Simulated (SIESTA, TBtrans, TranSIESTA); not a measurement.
# Transport through Sn chain with one Pt atom in line (relaxed at zero bias, lead layers held), part 3 of 5

How does Sn chain with one Pt atom in line (relaxed at zero bias, lead layers held) carry current as the voltage rises? The current runs along the third cell vector; the first and last atoms are layers of the leads.

SIESTA 5.4.2, TranSIESTA 5.4.2 and TBtrans 5.4.2; PBE, numerical atomic orbitals (DZP), PseudoDojo norm-conserving files converted to PSML; Green functions with half-infinite leads (the session's first sound run).

So far, transmission at the Fermi level: step 5 (T(E) at 0 V, case first run) 2.15. Also open channels of the lead: step 5 3.00.

## Step 6: The open system under bias, case first run, bias 0.3 V

This step: PBE, numerical atomic orbitals (DZP), PseudoDojo norm-conserving files converted to PSML; open system by non-equilibrium Green functions (TranSIESTA 5.4.2).

The lower lead's level is set to +0.15 eV and the upper one's to -0.15 eV. The run starts from the density of the voltage before, since a large jump in bias often fails to converge.

File DEV.fdf:

```
SystemLabel DEV
NumberOfAtoms 11
NumberOfSpecies 2
%block ChemicalSpeciesLabel
  1 50 Sn
  2 78 Pt
%endblock ChemicalSpeciesLabel
LatticeConstant 1.0 Ang
%block LatticeVectors
  9.000000 0.000000 0.000000
  0.000000 9.000000 0.000000
  0.000000 0.000000 29.842400
%endblock LatticeVectors
AtomicCoordinatesFormat Ang
%block AtomicCoordinatesAndAtomicSpecies
  4.500000 4.500000 1.375000 1
  4.500000 4.500000 4.125000 1
  4.500000 4.500000 6.875000 1
  4.500000 4.500000 9.658885 1
  4.500000 4.500000 12.412660 1
  4.500000 4.500000 14.921199 2
  4.500000 4.500000 17.429739 1
  4.500000 4.500000 20.183516 1
  4.500000 4.500000 22.967400 1
  4.500000 4.500000 25.717400 1
  4.500000 4.500000 28.467400 1
%endblock AtomicCoordinatesAndAtomicSpecies
XC.Functional GGA
XC.Authors PBE
PAO.BasisSize DZP
PAO.EnergyShift 0.01 Ry
PAO.SplitNorm 0.15
Mesh.Cutoff 300 Ry
ElectronicTemperature 300 K
Spin non-polarized
MaxSCFIterations 120
SCF.MustConverge true
SCF.DM.Tolerance 0.002
SCF.H.Tolerance 0.03 eV
TS.SCF.DM.Tolerance 0.0001
TS.SCF.H.Tolerance 3.675e-04 Ry
SCF.Mixer.Method Pulay
SCF.Mixer.Weight 0.1
SCF.Mixer.History 4
WriteMullikenPop 1
%block kgrid.MonkhorstPack
  1 0 0 0.0
  0 1 0 0.0
  0 0 6 0.0
%endblock kgrid.MonkhorstPack
%block TS.Elecs
  Left
  Right
%endblock TS.Elecs
%block TS.Elec.Left
  HS ELEC.TSHS
  DM-init bulk
  chemical-potential Left
  semi-inf-direction -A3
  electrode-position 1
  bulk true
  Eta 0.0001 eV
  Out-of-core true
  tbt.Out-of-core false
%endblock TS.Elec.Left
%block TS.Elec.Right
  HS ELEC.TSHS
  DM-init bulk
  chemical-potential Right
  semi-inf-direction +A3
  electrode-position end -1
  bulk true
  Eta 0.0001 eV
  Out-of-core true
  tbt.Out-of-core false
%endblock TS.Elec.Right
%block TS.ChemPots
  Left
  Right
%endblock TS.ChemPots
%block TS.ChemPot.Left
  mu V/2
  contour.eq
    begin
      C-Left
      T-Left
    end
%endblock TS.ChemPot.Left
%block TS.Contour.C-Left
  part circle
  from -120.0 eV + V/2 to -10 kT + V/2
  points 40
  method g-legendre
%endblock TS.Contour.C-Left
%block TS.Contour.T-Left
  part tail
  from prev to inf
  points 10
  method g-fermi
%endblock TS.Contour.T-Left
%block TS.ChemPot.Right
  mu -V/2
  contour.eq
    begin
      C-Right
      T-Right
    end
%endblock TS.ChemPot.Right
%block TS.Contour.C-Right
  part circle
  from -120.0 eV - V/2 to -10 kT - V/2
  points 40
  method g-legendre
%endblock TS.Contour.C-Right
%block TS.Contour.T-Right
  part tail
  from prev to inf
  points 10
  method g-fermi
%endblock TS.Contour.T-Right
TS.Elecs.Neglect.Principal true
TS.Contours.Eq.Pole 2.5 eV
%block TS.Contours.nEq
  neq
%endblock TS.Contours.nEq
%block TS.Contour.nEq.neq
  part line
  from -|V|/2 - 5 kT to |V|/2 + 5 kT
  delta 0.02 eV
  method mid-rule
%endblock TS.Contour.nEq.neq
SaveElectrostaticPotential true
DM.UseSaveDM true
SolutionMethod transiesta
TS.Voltage 0.3 eV
TS.SCF.dQ.Converge false
TS.Contours.nEq.Eta 0.005 eV
```

Command:

```sh
$ OMP_NUM_THREADS=1 mpirun -n 4 siesta DEV.fdf > main.scf0.3.out
```

Log:

```text
[set-up: chosen lines alone; mixer, timer, moment and ruler lines and repeats of a warning are left out throughout]
                           *  WELCOME TO SIESTA  *
reinit: Reading from file DEV.fdf
reinit: System Label: DEV
Semicore shell(s) with 10 electrons included in the valence for Sn
Semicore shell(s) with  8 electrons included in the valence for Pt
# WARNING: This information might be incomplete!
siesta: System type = chain
initatomlists: Number of atoms, orbitals, and projectors:     11   199   212
redata: Spin configuration                          = none
redata: Mesh Cutoff                                 =   300.0000 Ry
redata: Max. number of SCF Iter                     =      120
Total number of electrons:   158.000000
siesta: k-grid: Number of k-points = 4
ts: Voltage                                         =    0.3000 Volts
ts: Electronic temperature                          =  300.000000 K
ts: Solution method                                 =    BTD
ts:           >> Electrodes <<
ts: >> Left
ts:   Semi-infinite direction for electrode         = negative wrt. E3
ts:   Chemical shift                                =    0.150000 eV
ts:   Electronic temperature                        =  300.000000 K
ts:   Bulk H, S in electrode region                 =    T
ts: >> Right
ts:   Semi-infinite direction for electrode         = positive wrt. E3
ts:   Chemical shift                                =   -0.150000 eV
ts:   Electronic temperature                        =  300.000000 K
ts:   Bulk H, S in electrode region                 =    T
ts:            >> Residual contour <<
ts:    Number of poles                              =   16
ts:    Number of poles                              =   16
ts:          >> Equilibrium contour <<
ts:         >> non-Equilibrium contour <<
 Left principal cell is perfect!
 Right principal cell is perfect!
Attempting to read DM, EDM from TSDE file... Succeeded...
                     *  WELCOME TO TRANSIESTA  *
InitMesh: MESH = 96 x 96 x 320 = 2949120
InitMesh: Mesh cutoff (required, used) =   300.000   314.456 Ry
[...]
transiesta: Charge distribution, target =    158.00000
Total charge                  [Q]  :    157.98973
Device                        [D]  :     72.93002
Left                          [E1] :    40.95418
Left                 / device [C1] :     1.05276
Right                         [E2] :    40.95418
Right                / device [C2] :     1.05276
Other                         [O]  :      1.04582
Excess charge                [dQ]  : -1.02692E-02
ts-q:         D        E1        C1        E2        C2         dQ
ts-q:    72.878    40.954     1.071    40.954     0.999 -0.975E-01
[...]
iscf     Eharris(eV)        E_KS(eV)     FreeEng(eV)     dDmax    Ef(eV) dHmax(eV)
ts-scf:    1   -28989.876430   -28990.996562   -28990.996562  0.089281 -4.133352  1.974202
ts-q:    73.131    40.954     0.960    40.954     1.161  0.205E+00
ts-scf:    2   -28989.836802   -28991.733386   -28991.733386  0.187130 -4.133352  4.857252
ts-q:    72.933    40.954     1.038    40.954     1.067 -0.801E-02
ts-scf:    3   -28990.711969   -28991.842228   -28991.842228  0.114762 -4.133352  0.153904
ts-q:    72.946    40.954     1.037    40.954     1.064  0.130E-02
ts-scf:    4   -28991.858127   -28991.850853   -28991.850853  0.002257 -4.133352  0.125786
ts-q:    72.913    40.954     1.029    40.954     1.058 -0.460E-01
ts-scf:    5   -28991.186416   -28991.522464   -28991.522464  0.010349 -4.133352  0.186122
ts-q:    72.937    40.954     1.034    40.954     1.064 -0.106E-01
ts-scf:    6   -28992.028776   -28991.775333   -28991.775333  0.006430 -4.133352  0.047743
ts-q:    72.937    40.954     1.032    40.954     1.065 -0.114E-01
ts-scf:    7   -28991.745708   -28991.760409   -28991.760409  0.002697 -4.133352  0.038952
ts-q:    72.938    40.954     1.032    40.954     1.065 -0.109E-01
ts-scf:    8   -28991.763871   -28991.762297   -28991.762297  0.000964 -4.133352  0.021386
ts-q:    72.936    40.954     1.032    40.954     1.066 -0.128E-01
ts-scf:    9   -28991.749665   -28991.755987   -28991.755987  0.000657 -4.133352  0.009563
ts-q:    72.937    40.954     1.031    40.954     1.066 -0.119E-01
ts-scf:   10   -28991.758499   -28991.757221   -28991.757221  0.000595 -4.133352  0.007567
ts-q:    72.936    40.954     1.031    40.954     1.066 -0.122E-01
ts-scf:   11   -28991.753142   -28991.755190   -28991.755190  0.000170 -4.133352  0.006209
ts-q:    72.937    40.954     1.031    40.954     1.066 -0.117E-01
ts-scf:   12   -28991.761709   -28991.758441   -28991.758441  0.000280 -4.133352  0.005077
ts-q:    72.937    40.954     1.031    40.954     1.066 -0.120E-01
ts-scf:   13   -28991.751801   -28991.755146   -28991.755146  0.000403 -4.133352  0.002644
ts-q:    72.936    40.954     1.031    40.954     1.066 -0.122E-01
ts-scf:   14   -28991.754399   -28991.754764   -28991.754764  0.000063 -4.133352  0.002951
SCF Convergence by DM+H criterion
max |DM_out - DM_in|         :     0.0000632849
max |H_out - H_in|      (eV) :     0.0029511013
     Q(TS) - Q(dev)          :    -0.0121762904
SCF cycle converged after 14 iterations
[...]
siesta: E_KS(eV) =           -24968.1361
[...]
Max    0.279466    constrained
[...]
Max    0.166370    constrained
[...]
transiesta: Charge distribution, target =    158.00000
Total charge                  [Q]  :    157.98782
Device                        [D]  :     72.93640
Left                          [E1] :    40.95418
Left                 / device [C1] :     1.03120
Right                         [E2] :    40.95418
Right                / device [C2] :     1.06605
Other                         [O]  :      1.04582
Excess charge                [dQ]  : -1.21763E-02
[...]
siesta: Final energy (eV):
siesta:  Band Struct. =   -3422.122237
siesta:       Kinetic =   13809.137320
siesta:       Hartree =   16431.781214
siesta:         Edftu =       0.000000
siesta:       Eso     =       0.000000
siesta:    Ext. field =       0.000000
siesta:         Exch. =   -6260.019827
siesta:         Corr. =    -372.277749
siesta:     Bulk bias =       0.000000
siesta:   Exch.-corr. =   -6632.297576
siesta:  Ion-electron =  -46227.787640
siesta:       Ion-ion =   -2348.969402
siesta:       Ekinion =       0.000000
siesta: D3 dispersion =       0.000000
siesta:         Total =  -24968.136084
ts:         E-dN  =      -0.206420
ts:     Band Stru =   -1731.529971
ts:       Kinetic =    6141.771697
ts:      Ion-elec =  -42584.040696
ts:         Total =  -28991.754764
siesta:         Fermi =      -4.133352
siesta: Atomic forces (eV/Ang):
siesta:      1   -0.000000   -0.000000   -0.138658
siesta:      2   -0.000000    0.000000    0.080301
siesta:      3    0.000000    0.000000    0.138143
siesta:      4   -0.000000    0.000000    0.155430
siesta:      5   -0.000000   -0.000000   -0.110243
siesta:      6    0.000000    0.000000    0.124156
siesta:      7   -0.000000    0.000000   -0.166370
siesta:      8   -0.000000   -0.000000   -0.150514
siesta:      9    0.000000   -0.000000    0.279466
siesta:     10   -0.000000    0.000000   -0.095103
siesta:     11   -0.000000   -0.000000   -0.159018
siesta: ----------------------------------------
siesta:    Tot    0.000000    0.000000   -0.042411
[...]
WARNING: BASIS_ENTHALPY and BASIS_HARRIS_ENTHALPY files are deprecated. They will be removed in future releases.
[...]
Mulliken Atomic Populations:
Atom #   charge [q] valence [e]  Species
     1    -0.000000   14.000000  Sn
     2    -0.000458   14.000458  Sn
     3     0.007767   13.992233  Sn
     4    -0.023480   14.023480  Sn
     5     0.159010   13.840990  Sn
     6    -0.278938   18.278938  Pt
     7     0.171995   13.828005  Sn
     8    -0.013604   14.013604  Sn
     9    -0.009749   14.009749  Sn
    10    -0.000367   14.000367  Sn
    11     0.000000   14.000000  Sn
--------------------
 Total     0.012176
[...]
dhscf: Vacuum level (max, mean) =    0.289655    0.038405 eV
[...]
Job completed
Job completed
```

It took 15 s on 4 MPI ranks of Arm Neoverse V2, shared host; peak memory 1 GiB.

Numbers from this step:

- excess charge of the open region: -0.0122 e

The potential energy less that at 0 V, bias 0.3 V oscillates, so the rows of the table below give means over windows of 2.5 Å about each position, cut where the curve ends. Its maxima inside the range that stand out by 2 % of the span (Å: eV): 7.3: 0.150, 11.6: 0.0955, 19.8: -0.0724, 25.0: -0.130. Its minima: 5.0: 0.125, 10.0: 0.0537, 18.4: -0.106, 22.6: -0.153.

Electrostatic, mean over the points within 1.5 Å of the atoms' projections. Table of potential energy less that at 0 V, bias 0.3 V by z; means over each step:

```csv
z (Å),"potential energy less that at 0 V, bias 0.3 V (eV)"
0.0,0.146
2.5,0.136
5.0,0.127
7.5,0.129
10.0,0.0660
12.5,0.0608
15.0,-0.0138
17.5,-0.0782
20.0,-0.0835
22.5,-0.139
25.0,-0.131
27.5,-0.138
```

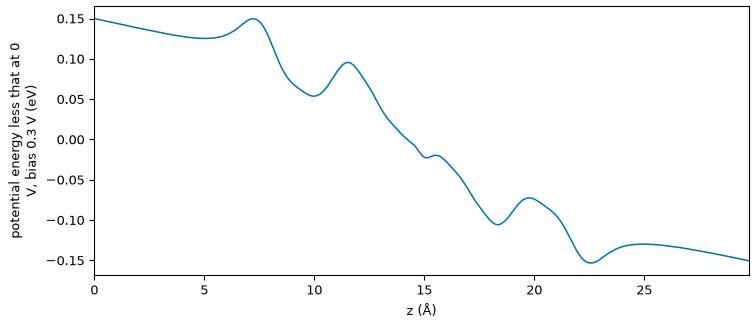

Potential energy less that at 0 V, bias 0.3 V, plotted against z.

The open region is not held to a fixed charge; it ends 0.012 electron under neutrality, which is small. Over a third of the bias falls in the electrode layers or within 2 Å of them; a longer scattering region was not tried.

## Step 7: Transmission and current under bias, case first run, bias 0.3 V

This step: PBE, numerical atomic orbitals (DZP), PseudoDojo norm-conserving files converted to PSML; open system by non-equilibrium Green functions (TBtrans 5.4.2).

The transmission is formed anew from the Hamiltonian under bias, and the current is its integral weighted by the difference of the leads' Fermi functions.

File TBT.fdf:

```
TS.Voltage 0.3 eV
%block TBT.k
  1 0 0 0.0
  0 1 0 0.0
  0 0 1 0.0
%endblock TBT.k
%block TBT.Contour.line
  from -2.0125 eV to 2.0125 eV
  delta 0.025 eV
  method mid-rule
%endblock TBT.Contour.line
TBT.T.Bulk true
TBT.DOS.Gf true
TBT.T.Eig 3
TBT.Elecs.Eta 0.0001 eV
TBT.DOS.A true
TBT.Current.Orb true
%include DEV.fdf
```

Command:

```sh
$ OMP_NUM_THREADS=1 mpirun -n 4 tbtrans TBT.fdf > main.tbt0.3.out
```

Log:

```text
[set-up: chosen lines alone; mixer, timer, moment and ruler lines and repeats of a warning are left out throughout]
                           *  WELCOME TO TBtrans  *
reinit: Reading from file TBT.fdf
reinit: System Label: DEV
tbt: Number of transport k-points = 1
tbt: Electronic temperature (reference)             =  300.0000 K
tbt: Voltage                                        =    0.3000 Volts
tbt:           >> Electrodes <<
tbt: >> Left
tbt:   Chemical shift                               =    0.150000 eV
tbt:   Electronic temperature                       =  300.000000 K
tbt:   Electrode self-energy imaginary Eta          =  0.1000E-03 eV
tbt: >> Right
tbt:   Chemical shift                               =   -0.150000 eV
tbt:   Electronic temperature                       =  300.000000 K
tbt:   Electrode self-energy imaginary Eta          =  0.1000E-03 eV
ts:              >> TBtrans contour <<
 Left principal cell is perfect!
 Right principal cell is perfect!
Region (5): [A]-device
  [ 4 -- 8 ]
  [ 1 -- 3 ]
  [ 4 -- 5 ]
  [ 9 -- 11 ]
  [ 7 -- 8 ]
Region (3): [TRI] device region
tbt: [memory] sum of electrode and sparse: 859.832 kB
tbt: Estimated file size of DEV.TBT.nc: 4.458 MB
[...]
Currents (ensure entire Fermi function window):
Left -> Right, V [V] / I [A]: 0.300000     V / 0.248244E-04 A
Left -> Right, V [V] / P [W]: 0.300000     V / -.368176E-05 W
```

Elapsed: 1.4 s, on 4 MPI ranks; peak memory 0.19 GiB.

Numbers from this step:

```yaml
transmission_at_the_fermi_level: 2.151
current: 4.96e-5 A, both spins
```

One spin; bias 0.3 V. The transmission by energy, zero at the mean Fermi level:

```csv
energy (eV),transmission
-2.0000,0.988
-1.7500,0.987
-1.5000,0.993
-1.2500,1.000
-1.0000,0.931
-0.7500,0.0616
-0.5000,1.20
-0.2500,1.94
0.0000,2.15
0.2500,2.17
0.5000,2.12
0.7500,2.08
1.0000,2.07
1.2500,2.09
1.5000,2.13
1.7500,2.18
2.0000,2.21
```

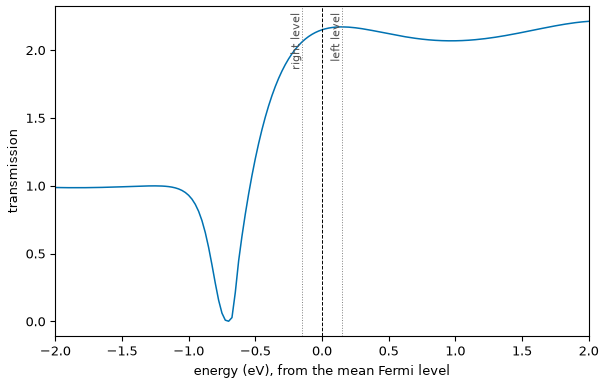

Transmission against energy.

The current is 49.6 μA for both spins, so I/V is 2.14 G0. TBtrans prints one spin, half of that. By hand: Landauer's sum over the window from -0.15 to 0.15 eV: T at five even points is 2.06, 2.12, 2.15, 2.17, 2.17, Simpson's rule gives a mean of 2.14, and I ≈ 77.48 µS × 2.14 × 0.3 V = 49.7 μA, with sharp Fermi edges.

## Step 8: Self-consistent junction under bias, case first run, bias 0.6 V

This step: PBE, numerical atomic orbitals (DZP), PseudoDojo norm-conserving files converted to PSML; open system by non-equilibrium Green functions (TranSIESTA 5.4.2).

The bias moves on to 0.6 V from the last converged density.

Edit DEV.fdf of step 6 so:

```diff
@@ -134,3 +134,3 @@
 SolutionMethod transiesta
-TS.Voltage 0.3 eV
+TS.Voltage 0.6 eV
 TS.SCF.dQ.Converge false
```

Command:

```sh
$ OMP_NUM_THREADS=1 mpirun -n 4 siesta DEV.fdf > main.scf0.6.out
```

Log:

```text
[...]
initatomlists: Number of atoms, orbitals, and projectors:     11   199   212
siesta: k-grid: Number of k-points = 4
ts: Voltage                                         =    0.6000 Volts
Attempting to read DM, EDM from TSDE file... Succeeded...
InitMesh: MESH = 96 x 96 x 320 = 2949120
[...]
iscf     Eharris(eV)        E_KS(eV)     FreeEng(eV)     dDmax    Ef(eV) dHmax(eV)
[...]
ts-scf:   14   -28991.580420   -28991.577815   -28991.577815  0.000286 -4.133352  0.007091
ts-q:    72.957    40.954     0.998    40.954     1.071 -0.196E-01
[...]
ts-q:    72.957    40.954     0.998    40.954     1.071 -0.199E-01
ts-scf:   17   -28991.579403   -28991.580371   -28991.580371  0.000068 -4.133352  0.001350
[...]
SCF Convergence by DM+H criterion
max |DM_out - DM_in|         :     0.0000681374
max |H_out - H_in|      (eV) :     0.0013495843
     Q(TS) - Q(dev)          :    -0.0198920874
SCF cycle converged after 17 iterations
Total charge                  [Q]  :    157.98011
Excess charge                [dQ]  : -1.98921E-02
siesta:         Total =  -24967.961691
siesta:         Fermi =      -4.133352
dhscf: Vacuum level (max, mean) =    0.309741    0.025254 eV
Job completed
```

Wall time 17 s (4 MPI ranks); peak memory 1.1 GiB.

The potential energy less that at 0 V, bias 0.6 V oscillates, so the rows of the table below give means over windows of 4.29 Å about each position, cut where the curve ends. Its maxima inside the range that stand out by 2 % of the span (Å: eV): 7.2: 0.298, 11.6: 0.191, 15.8: -0.0733, 19.8: -0.157, 25.1: -0.262. Its minima: 5.1: 0.245, 9.9: 0.0806, 15.0: -0.134, 18.4: -0.215, 22.6: -0.309.

Electrostatic, mean over the points within 1.5 Å of the atoms' projections. Table of potential energy less that at 0 V, bias 0.6 V by z; means over each step:

```csv
z (Å),"potential energy less that at 0 V, bias 0.6 V (eV)"
2.15,0.274
6.44,0.253
10.73,0.128
15.02,-0.0614
19.31,-0.187
23.60,-0.278
27.89,-0.280
```

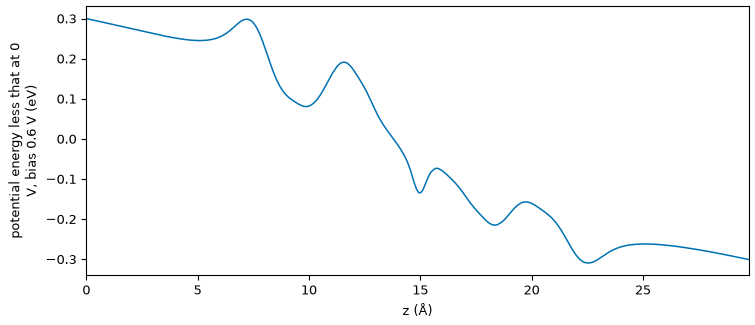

Potential energy less that at 0 V, bias 0.6 V against z.

The open region is not held to a fixed charge; it ends 0.020 electron under neutrality, which is small. Over a third of the bias falls in the electrode layers or within 2 Å of them; a longer scattering region was not tried.

## Step 9: Transmission and current under bias, case first run, bias 0.6 V

This step: PBE, numerical atomic orbitals (DZP), PseudoDojo norm-conserving files converted to PSML; open system by non-equilibrium Green functions (TBtrans 5.4.2).

Edit TBT.fdf of step 7 so:

```diff
@@ -1,2 +1,2 @@
-TS.Voltage 0.3 eV
+TS.Voltage 0.6 eV
 %block TBT.k
```

Command:

```sh
$ OMP_NUM_THREADS=1 mpirun -n 4 tbtrans TBT.fdf > main.tbt0.6.out
```

Log:

```text
[set-up: chosen lines alone; mixer, timer, moment and ruler lines and repeats of a warning are left out throughout]
                           *  WELCOME TO TBtrans  *
reinit: Reading from file TBT.fdf
reinit: System Label: DEV
tbt: Number of transport k-points = 1
tbt: Electronic temperature (reference)             =  300.0000 K
tbt: Voltage                                        =    0.6000 Volts
tbt:           >> Electrodes <<
tbt: >> Left
tbt:   Chemical shift                               =    0.300000 eV
tbt:   Electronic temperature                       =  300.000000 K
[...]
tbt:   Chemical shift                               =   -0.300000 eV
tbt:   Electronic temperature                       =  300.000000 K
tbt:   Electrode self-energy imaginary Eta          =  0.1000E-03 eV
ts:              >> TBtrans contour <<
 Left principal cell is perfect!
 Right principal cell is perfect!
Region (5): [A]-device
  [ 4 -- 8 ]
  [ 1 -- 3 ]
  [ 4 -- 5 ]
  [ 9 -- 11 ]
  [ 7 -- 8 ]
Region (3): [TRI] device region
tbt: [memory] sum of electrode and sparse: 859.832 kB
tbt: Estimated file size of DEV.TBT.nc: 4.458 MB
[...]
Currents (ensure entire Fermi function window):
Left -> Right, V [V] / I [A]: 0.600000     V / 0.489304E-04 A
Left -> Right, V [V] / P [W]: 0.600000     V / -.146060E-04 W
```

It took 1.4 s on 4 MPI ranks; peak memory 0.19 GiB.

One spin; bias 0.6 V. Table of transmission by energy, zero at the mean Fermi level:

```csv
energy (eV),transmission
-2.000,0.990
-1.500,0.995
-1.000,0.844
-0.500,1.16
0.000,2.13
0.500,2.07
1.000,2.07
1.500,2.17
2.000,2.24
```

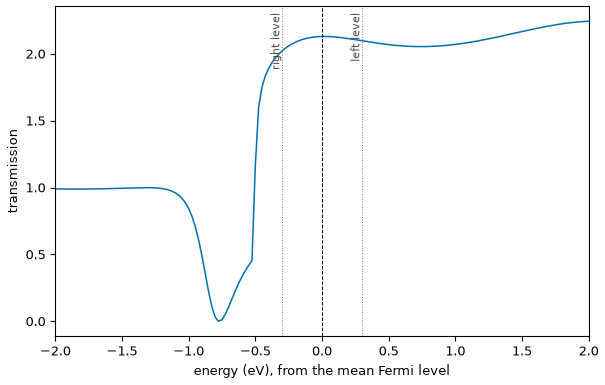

Transmission against energy.

The current is 97.9 μA for both spins, so I/V is 2.11 G0. TBtrans prints one spin, half of that.

[end of part 3 of 5]

[Logs are printed without paths, hosts, clocks, repeated set-up lines and the standing remarks that a program may print on its own settings, such as how far it seeks lower states.]

[Hosts, paths, dates, database ids (printed as entryN), source tags and the programs' standing remarks are cut or masked in the printed files.]

[The hand estimate by Mott's formula is printed only where it lies within 25 % of the full integral.]
